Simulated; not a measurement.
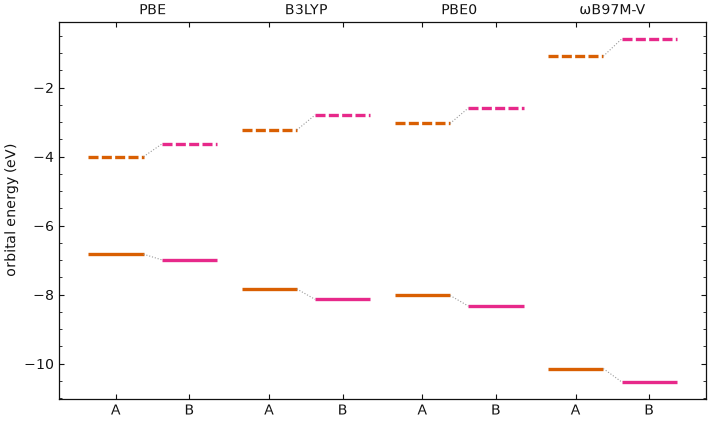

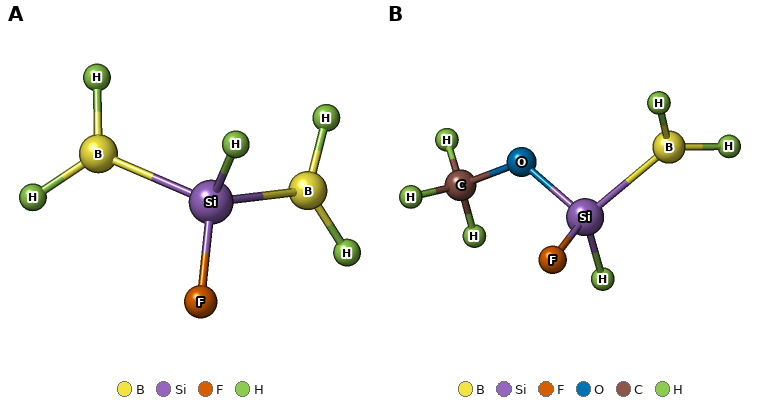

One change: A, B₂SiH₅F (SMILES B[SiH](B)F), becomes B, CH₆BFOSi (SMILES B[Si@@H](F)OC). BH₂ on Si is replaced by CH₃O (bound through O). HOMO (solid) and LUMO (dashed) computed in def2-TZVPP at PBE0-D4/def2-TZVP geometries, both minima by their frequencies, gas phase.

What does the change do to HOMO and LUMO?

PBE: the HOMO falls by 0.16 eV, the LUMO rises by 0.37 eV, and the separation goes from 2.83 to 3.36 eV. B3LYP: the HOMO falls by 0.30 eV, the LUMO rises by 0.44 eV, and the separation goes from 4.60 to 5.35 eV. PBE0: the HOMO falls by 0.31 eV, the LUMO rises by 0.45 eV, and the separation goes from 4.98 to 5.74 eV. ωB97M-V: the HOMO falls by 0.39 eV, the LUMO rises by 0.50 eV, and the separation goes from 9.05 to 9.94 eV.

Do the functionals agree on the effect?

They agree on the direction for both levels; the HOMO shift lies between −0.39 and −0.16 eV and the LUMO shift between 0.37 and 0.50 eV, while the separations themselves differ by up to 6.6 eV between functionals.

Known limits of this run: one conformer of each flexible molecule.
